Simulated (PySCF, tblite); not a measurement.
# C2H13BGe2Si: geometry, infrared bands and NMR shifts

Wanted: the infrared bands and NMR shifts of C2H13BGe2Si (`CB(C)[SiH2][GeH2][GeH3]`), by calculation.

Programs: tblite 0.8.0 and PySCF 2.14.0, with density-fitted response routines of our own. Each step states its level of theory. These are calculated values for one molecule in the gas phase, unless marked as measured. Atoms count from 0, in the outputs and in this text.

## Step 1: The molecule as given

19 atoms, charge 0, multiplicity 1; geometry from: force field or distance geometry start.

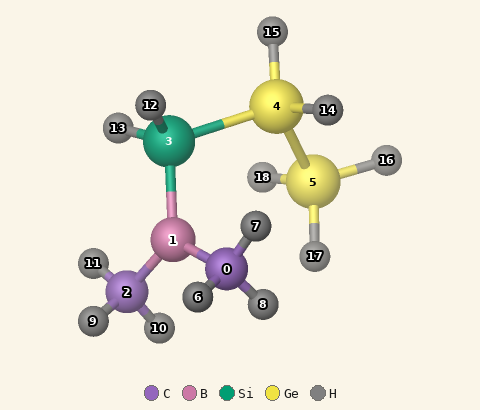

The starting geometry (carbon purple, boron pink, silicon teal, germanium yellow, hydrogen grey), atoms numbered; sticks join atoms by distance.

## Step 2: Relaxing the molecule with GFN2-xTB

The job: settings as JSON, then the geometry in Å.

```
{"job": {"kind": "relax", "xc": "GFN2-xTB", "basis": "xTB"}, "charge": 0, "multiplicity": 1}
C     -1.465700     0.815500     1.419900
B     -1.352600     0.060500     0.022100
C     -2.020100    -1.371800    -0.147200
Si    -0.302300     0.839900    -1.420200
Ge     1.866300     1.109200    -0.659500
Ge     2.595100    -0.946100     0.308800
H     -2.543900     1.014100     1.636400
H     -0.924700     1.789900     1.386500
H     -1.035500     0.187300     2.227300
H     -3.129300    -1.275300    -0.000900
H     -1.620800    -2.073900     0.600200
H     -1.833700    -1.769600    -1.165200
H     -0.872500     2.135800    -1.783200
H     -0.303400    -0.074300    -2.572200
H      1.894200     2.235200     0.410400
H      2.785500     1.493800    -1.841500
H      4.039200    -0.770900     0.867100
H      1.634700    -1.333400     1.463500
H      2.579800    -2.056600    -0.759700
```

Launch:

```sh
OMP_NUM_THREADS=1 python probes_run.py task.json out
```

This one command runs all jobs of the session in turn.

Standard output:

```text
step      E/eV     max force
  0    -481.24236    1.048
  1    -481.33315    0.631
  2    -481.45294    0.571
  3    -481.48168    0.402
  4    -481.54197    0.562
  5    -481.56437    0.515
  6    -481.58650    0.277
  7    -481.59637    0.230
  8    -481.60685    0.230
  9    -481.61523    0.251
 10    -481.62167    0.192
 11    -481.62550    0.164
 12    -481.62817    0.158
 13    -481.63035    0.162
 14    -481.63236    0.128
 15    -481.63434    0.103
 16    -481.63616    0.102
 17    -481.63736    0.088
 18    -481.63804    0.068
 19    -481.63865    0.074
 20    -481.63950    0.112
 21    -481.64068    0.150
 22    -481.64191    0.140
 23    -481.64277    0.080
 24    -481.64336    0.083
 25    -481.64402    0.081
 26    -481.64476    0.065
 27    -481.64530    0.049
 28    -481.64559    0.038
 29    -481.64577    0.043
 30    -481.64600    0.049
 31    -481.64634    0.051
 32    -481.64678    0.057
 33    -481.64725    0.066
 34    -481.64774    0.066
 35    -481.64832    0.074
 36    -481.64892    0.065
 37    -481.64939    0.049
 38    -481.64968    0.035
 39    -481.64990    0.036
 40    -481.65018    0.060
 41    -481.65060    0.077
 42    -481.65108    0.068
 43    -481.65149    0.047
 44    -481.65180    0.044
 45    -481.65208    0.039
 46    -481.65238    0.044
 47    -481.65264    0.038
 48    -481.65281    0.042
 49    -481.65296    0.040
 50    -481.65311    0.035
 51    -481.65325    0.029
 52    -481.65334    0.020
 53    -481.65338    0.013
 54    -481.65340    0.011
 55    -481.65343    0.014
 56    -481.65347    0.016
 57    -481.65350    0.016
 58    -481.65354    0.018
 59    -481.65360    0.020
 60    -481.65367    0.029
 61    -481.65375    0.028
 62    -481.65381    0.017
 63    -481.65386    0.020
 64    -481.65390    0.020
 65    -481.65396    0.028
 66    -481.65406    0.033
 67    -481.65419    0.027
 68    -481.65434    0.030
 69    -481.65448    0.032
 70    -481.65459    0.028
 71    -481.65468    0.023
 72    -481.65476    0.025
 73    -481.65484    0.019
 74    -481.65493    0.027
 75    -481.65506    0.035
 76    -481.65522    0.032
 77    -481.65536    0.032
 78    -481.65545    0.019
 79    -481.65550    0.018
 80    -481.65556    0.025
 81    -481.65567    0.034
 82    -481.65581    0.042
 83    -481.65596    0.031
 84    -481.65605    0.017
 85    -481.65611    0.017
 86    -481.65617    0.025
 87    -481.65627    0.034
 88    -481.65640    0.030
 89    -481.65652    0.024
 90    -481.65663    0.023
 91    -481.65675    0.037
 92    -481.65693    0.051
 93    -481.65713    0.047
 94    -481.65729    0.034
 95    -481.65742    0.032
 96    -481.65755    0.029
 97    -481.65775    0.050
 98    -481.65805    0.059
 99    -481.65833    0.047
100    -481.65845    0.028
101    -481.65861    0.034
102    -481.65872    0.028
103    -481.65893    0.035
104    -481.65925    0.047
105    -481.65989    0.054
106    -481.66055    0.052
107    -481.66013    0.083
108    -481.66113    0.030
109    -481.66126    0.029
110    -481.66156    0.047
111    -481.66177    0.033
112    -481.66212    0.025
113    -481.66233    0.029
114    -481.66255    0.032
115    -481.66273    0.029
116    -481.66297    0.033
117    -481.66318    0.036
118    -481.66338    0.036
119    -481.66356    0.038
120    -481.66376    0.040
121    -481.66411    0.044
122    -481.66447    0.082
123    -481.66484    0.129
124    -481.66577    0.097
125    -481.66703    0.051
126    -481.66758    0.066
127    -481.66794    0.053
128    -481.66833    0.044
129    -481.66899    0.039
130    -481.66931    0.043
131    -481.66983    0.054
132    -481.67040    0.052
133    -481.67103    0.063
134    -481.67173    0.089
135    -481.67256    0.089
136    -481.67381    0.069
137    -481.67443    0.076
138    -481.67553    0.080
139    -481.67651    0.092
140    -481.67754    0.095
141    -481.67868    0.106
142    -481.67992    0.100
143    -481.68226    0.094
144    -481.68344    0.097
145    -481.68540    0.119
146    -481.68644    0.072
147    -481.68766    0.082
148    -481.68925    0.085
149    -481.69094    0.075
150    -481.69196    0.075
151    -481.69272    0.073
152    -481.69340    0.078
153    -481.69419    0.092
154    -481.69502    0.096
155    -481.69607    0.087
156    -481.69684    0.048
157    -481.69745    0.049
158    -481.69801    0.042
159    -481.69833    0.038
160    -481.69868    0.042
161    -481.69901    0.039
162    -481.69932    0.037
163    -481.69953    0.033
164    -481.69971    0.035
165    -481.69987    0.040
166    -481.70004    0.030
167    -481.70014    0.019
168    -481.70021    0.018
169    -481.70025    0.015
170    -481.70028    0.011
171    -481.70031    0.014
172    -481.70034    0.015
173    -481.70039    0.017
174    -481.70044    0.015
175    -481.70048    0.015
176    -481.70052    0.012
177    -481.70056    0.015
178    -481.70059    0.016
179    -481.70061    0.013
180    -481.70063    0.011
181    -481.70064    0.008
```

Along the way: (not every step is listed)

| step | energy from step 0 (eV) | largest force (eV/Å) |
| --- | --- | --- |
| 0 | 0.0000 | 1.0476 |
| 1 | -0.0908 | 0.6312 |
| 2 | -0.2106 | 0.5714 |
| 3 | -0.2393 | 0.4020 |
| 4 | -0.2996 | 0.5624 |
| 5 | -0.3220 | 0.5147 |
| 6 | -0.3441 | 0.2767 |
| 7 | -0.3540 | 0.2298 |
| 8 | -0.3645 | 0.2296 |
| 24 | -0.4010 | 0.0831 |
| 40 | -0.4078 | 0.0601 |
| 56 | -0.4111 | 0.0162 |
| 72 | -0.4124 | 0.0248 |
| 88 | -0.4140 | 0.0304 |
| 104 | -0.4169 | 0.0470 |
| 120 | -0.4214 | 0.0395 |
| 136 | -0.4314 | 0.0687 |
| 152 | -0.4510 | 0.0776 |
| 168 | -0.4579 | 0.0185 |
| 176 | -0.4582 | 0.0116 |
| 177 | -0.4582 | 0.0154 |
| 178 | -0.4582 | 0.0165 |
| 179 | -0.4582 | 0.0132 |
| 180 | -0.4583 | 0.0107 |
| 181 | -0.4583 | 0.0083 |

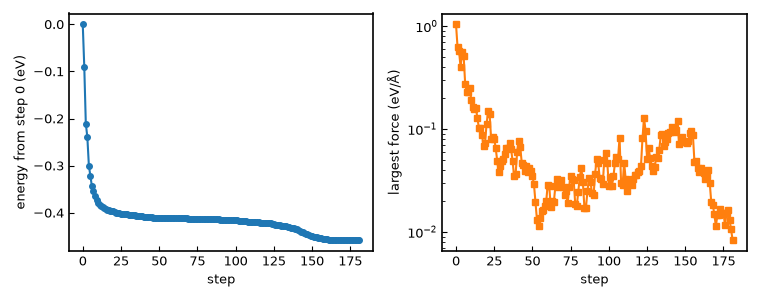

Energy and largest force along the relaxation.

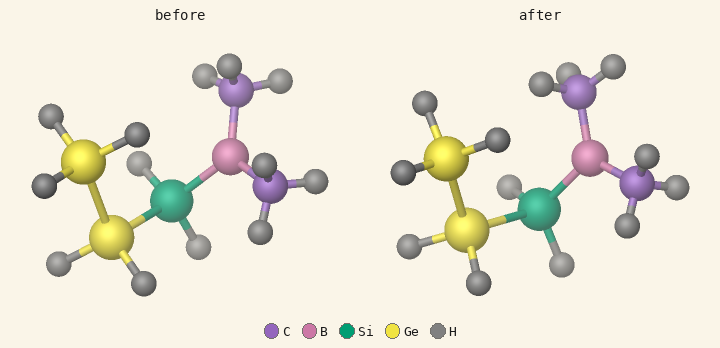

The geometry before (left) and after (right).

Distances of close pairs at the start and the end, largest changes first:

| bond | before (Å) | after (Å) | change (Å) |
| --- | --- | --- | --- |
| Si3–Ge4 | 2.314 | 2.383 | +0.069 |
| Ge5–H16 | 1.558 | 1.503 | -0.055 |
| Ge5–H17 | 1.551 | 1.509 | -0.042 |
| C2–H9 | 1.123 | 1.089 | -0.034 |
| Ge5–H18 | 1.541 | 1.508 | -0.033 |
| Ge4–H14 | 1.553 | 1.521 | -0.033 |
| Ge4–H15 | 1.546 | 1.520 | -0.026 |
| C0–H6 | 1.118 | 1.092 | -0.025 |

The end geometry stands in the next job.

## Step 3: Vibrational analysis with GFN2-xTB

The job: settings as JSON, then the geometry in Å.

```
{"job": {"kind": "ir", "xc": "GFN2-xTB", "basis": "xTB"}, "charge": 0, "multiplicity": 1}
C     -1.754974     0.840840     1.366444
B     -1.408897     0.121201     0.009373
C     -1.620361    -1.433071    -0.114888
Si    -0.510433     1.112051    -1.418509
Ge     1.790470     0.962750    -0.817140
Ge     2.471930    -0.980999     0.390593
H     -2.771649     1.235220     1.303065
H     -1.114665     1.696444     1.582214
H     -1.739005     0.178453     2.230890
H     -2.276749    -1.864316     0.638969
H     -0.641494    -1.906153     0.019875
H     -1.970518    -1.754675    -1.094775
H     -0.790508     2.552977    -1.546088
H     -0.596371     0.594261    -2.796084
H      2.276950     2.119455     0.042250
H      2.779518     1.077028    -1.965219
H      3.900206    -1.050293     0.852621
H      1.686572    -1.211379     1.658383
H      2.280175    -2.280544    -0.349437
```

Standard output:

```text
mode    cm-1     km/mol
  1      13.3      0.06
  2      29.7      0.14
  3      52.6      0.15
  4      55.8      1.15
  5      75.4      0.30
  6      90.3      0.54
  7     113.2      0.86
  8     180.3      0.51
  9     229.0     25.88
 10     242.3      5.47
 11     279.6      0.64
 12     307.3      0.33
 13     345.1      2.78
 14     354.0      9.04
 15     364.9     36.35
 16     423.2     36.78
 17     540.9     63.36
 18     545.9      4.83
 19     580.0    820.37
 20     608.5     26.09
 21     646.0    122.15
 22     686.7      3.27
 23     812.2     55.75
 24     816.8    480.69
 25     829.5    367.32
 26     844.5      6.66
 27     876.3     12.60
 28     882.9    261.81
 29     884.8    104.23
 30     889.7    178.00
 31    1105.5     89.88
 32    1123.6     72.42
 33    1379.2     47.82
 34    1386.2     21.13
 35    1467.6      2.19
 36    1475.1      4.08
 37    1489.7      2.46
 38    1494.6      0.68
 39    1801.8    315.15
 40    1870.6    350.01
 41    1877.5    475.53
 42    1962.5    660.90
 43    1986.0    644.60
 44    2159.7    426.15
 45    2166.4    292.31
 46    2939.8     19.08
 47    2978.1     17.30
 48    3000.8     29.26
 49    3013.3     10.79
 50    3017.1     29.41
 51    3022.9     30.80
```

Which atoms move in the most intense modes:

| cm⁻¹ | km/mol | atoms |
| --- | --- | --- |
| 580 | 820.4 | H15 34 %, H14 22 %, H12 18 % |
| 817 | 480.7 | H17 21 %, H18 20 %, H16 19 % |
| 830 | 367.3 | H12 17 %, B1 16 %, H13 15 %, H10 12 % |
| 1871 | 350.0 | H17 41 %, H18 32 %, H16 20 % |
| 1878 | 475.5 | H15 53 %, H14 43 % |
| 1962 | 660.9 | H17 49 %, H18 48 % |
| 1986 | 644.6 | H16 77 %, H18 15 % |
| 2160 | 426.1 | H13 91 % |

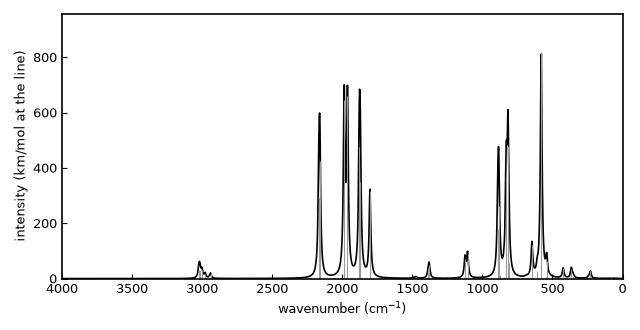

The infrared spectrum from these modes, unscaled. Lines are broadened to a width of 14 cm⁻¹ (Lorentzian).

## Step 4: Nuclear shieldings: PBE0/pcSseg-1

Settings changed since step 3:

```diff
@@ -1,2 +1,2 @@
-{"job": {"kind": "ir", "xc": "GFN2-xTB", "basis": "xTB"}, "charge": 0, "multiplicity": 1}
+{"job": {"kind": "nmr", "xc": "PBE0", "basis": "pcSseg-1"}, "charge": 0, "multiplicity": 1}
 C     -1.754974     0.840840     1.366444
```

Level: GIAO PBE0/pcSseg-1 NMR shielding, non-relativistic, gas phase.

Standard output:

```text
coarse grid: 68920 points
cycle   1  E = -4551.0195368452  dE = -1.186e+00  |g| = 1.216e+00  |ddm| = 3.963e+00
cycle   2  E = -4550.9889667341  dE =  3.057e-02  |g| = 1.181e+00  |ddm| = 1.185e+00
cycle   3  E = -4551.1271489547  dE = -1.382e-01  |g| = 1.089e-01  |ddm| = 7.963e-01
cycle   4  E = -4551.1289269305  dE = -1.778e-03  |g| = 2.702e-02  |ddm| = 1.371e-01
cycle   5  E = -4551.1291291127  dE = -2.022e-04  |g| = 5.485e-03  |ddm| = 3.895e-02
cycle   6  E = -4551.1291329615  dE = -3.849e-06  |g| = 1.525e-03  |ddm| = 5.581e-03
final grid: 141464 points
cycle   7  E = -4551.1291138241  dE = -7.904e-08  |g| = 1.642e-03  |ddm| = 4.588e-03
cycle   8  E = -4551.1291137335  dE =  9.067e-08  |g| = 1.920e-03  |ddm| = 3.740e-03
cycle   9  E = -4551.1291143414  dE = -6.079e-07  |g| = 1.846e-04  |ddm| = 1.824e-03
cycle  10  E = -4551.1291143447  dE = -3.329e-09  |g| = 7.271e-06  |ddm| = 1.377e-04
cycle  11  E = -4551.1291143447  dE = -4.547e-12  |g| = 3.788e-06  |ddm| = 1.511e-05
converged SCF energy = -4551.1291143447

GIAO shielding tensors (ppm)
atom      isotropic    diamagn.    paramagn.     s11        s22        s33       span
  0 C      163.643     252.819     -89.175    136.570    172.968    181.392     44.821
  1 B       -6.215     194.109    -200.325    -85.491    -65.743    132.588    218.079
  2 C      162.890     253.690     -90.800    134.675    170.885    183.110     48.435
  3 Si     462.030     881.090    -419.060    417.757    480.546    487.788     70.031
  4 Ge    1730.680    2757.234   -1026.554   1680.780   1744.619   1766.640     85.860
  5 Ge    1680.522    2757.113   -1076.591   1637.859   1672.854   1730.853     92.994
  6 H       30.711      28.541       2.170     26.102     28.910     37.123     11.021
  7 H       29.905      31.961      -2.055     26.392     30.619     32.706      6.314
  8 H       30.177      31.698      -1.522     27.648     28.632     34.250      6.602
  9 H       30.070      30.706      -0.637     26.534     28.591     35.083      8.549
 10 H       30.602      32.843      -2.241     26.157     29.069     36.580     10.422
 11 H       29.896      30.598      -0.702     25.492     29.394     34.803      9.312
 12 H       27.844      28.960      -1.117     24.612     24.980     33.938      9.327
 13 H       27.991      28.940      -0.949     24.870     25.082     34.020      9.150
 14 H       28.362      30.094      -1.733     21.406     22.779     40.900     19.494
 15 H       28.230      29.523      -1.294     21.056     22.510     41.123     20.067
 16 H       28.389      29.298      -0.909     21.234     22.092     41.842     20.607
 17 H       28.812      30.679      -1.867     21.438     24.752     40.247     18.809
 18 H       28.589      29.909      -1.320     21.729     23.526     40.513     18.785
```

Run time: 58 s. Hardware: 1 thread of Arm Neoverse V2, shared host; peak memory 0.95 GiB.

The references, computed at this level on geometries of the same kind, shield at (ppm): 1H TMS 31.72, 13C TMS 186.9, 29Si TMS 349.2, 11B BF3·OEt2 100.1, 73Ge GeMe4 1331. Their shielding less the atom's gives the shift. The references are single molecules in the gas phase. Atoms listed in one row are averaged.

| atoms | environment | σ (ppm) | δ (ppm) |
| --- | --- | --- | --- |
| C0, C2 | methyl carbon bonded to B | 163.3 | 23.7 |
| H12, H13 | hydrogen on a silicon bonded to B, Ge | 27.92 | 3.80 |
| H14, H15 | hydrogen on a germanium bonded to Ge, Si | 28.30 | 3.42 |
| H16, H17, H18 | hydrogen on a germanium bonded to Ge | 28.60 | 3.12 |
| H6, H7, H8, H9, H10, H11 | hydrogen on a methyl carbon bonded to B | 30.23 | 1.49 |
| B1 | boron bonded to 2 C, Si | -6.2 | 106.3 |
| Si3 | silicon bonded to B, Ge, 2 H | 462.0 | -112.9 |
| Ge5 | germanium bonded to Ge, 3 H | 1681 | -350 |
| Ge4 | germanium bonded to Ge, Si, 2 H | 1731 | -400 |

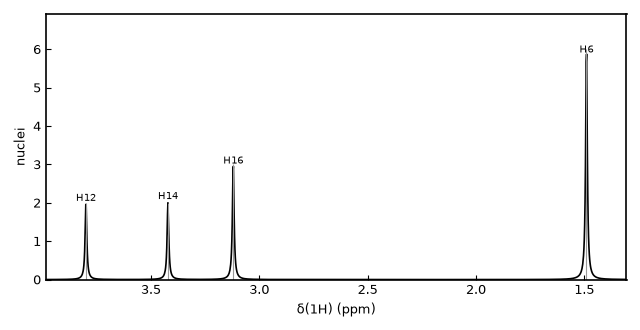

1H lines at the computed shifts, without couplings. Lines are broadened to a width of 0.01 ppm (Lorentzian).

Charges from the same density, by scheme (e):

| atoms | Mulliken | IAO | Hirshfeld | ESP fit |
| --- | --- | --- | --- | --- |
| C0, C2 | -0.50 | -0.56 | -0.19 | -0.66 |
| B1 | 0.10 | 0.09 | 0.13 | 0.58 |
| Si3 | 0.38 | 0.32 | 0.17 | -0.02 |
| Ge4 | -0.28 | 0.09 | 0.15 | 0.10 |
| Ge5 | -0.02 | 0.19 | 0.18 | 0.06 |

Hirshfeld charges:

C0 -0.19; B1 0.13; C2 -0.19; Si3 0.17; Ge4 0.15; Ge5 0.18; H6 0.06; H7 0.04; H8 0.04; H9 0.04; H10 0.05; H11 0.04; H12 -0.07; H13 -0.08; H14 -0.07; H15 -0.07; H16 -0.07; H17 -0.08; H18 -0.08

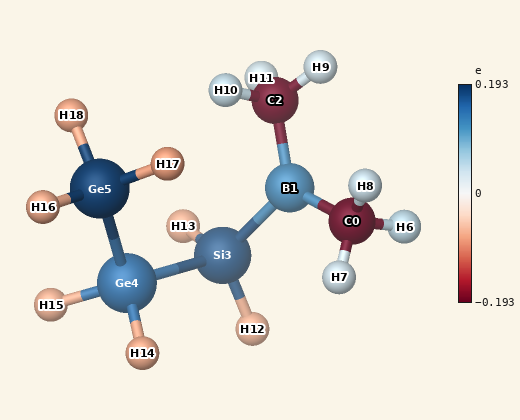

Hirshfeld charges, as colours on the atoms.

Mayer bond orders: C0–B1 1.06, B1–C2 1.07, B1–Si3 0.91, Si3–Ge4 0.86, Ge4–Ge5 0.91.

## Step 5: Results

| quantity | value |
| --- | --- |
| strongest single infrared mode (GFN2-xTB) | 580 cm⁻¹, 820 km/mol |
| zero-point energy (GFN2-xTB) | 80.5 kcal/mol |
| 13C shifts against TMS (PBE0/pcSseg-1, means over atoms taken as alike) | 23.7 ppm |
| 1H shifts against TMS (PBE0/pcSseg-1, means over atoms taken as alike) | 3.80, 3.42, 3.12, 1.49 ppm |
| 11B shifts against BF3·OEt2 (PBE0/pcSseg-1) | 106.3 ppm |
| 29Si shifts against TMS (PBE0/pcSseg-1) | -112.9 ppm |
| 73Ge shifts against GeMe4 (PBE0/pcSseg-1) | -350, -400 ppm |

In words: Relaxing lowered the energy by 0.458 eV in 181 steps; the close pair that moved most is Si3–Ge4, from 2.314 to 2.383 Å. All 51 modes are real, so the xTB geometry is a minimum. The strongest single mode, at 580 cm⁻¹, is spread over several atoms, H15, H14, H12 among them. Unscaled tight-binding wavenumbers are off by several per cent, some by more. Its intensities can rank the bands wrongly. At PBE0/pcSseg-1: The largest span, 218 ppm, is at B1, where the paramagnetic term is -200 ppm. Spin-orbit coupling is left out, which matters for shieldings and couplings at and beside the heavy atoms.
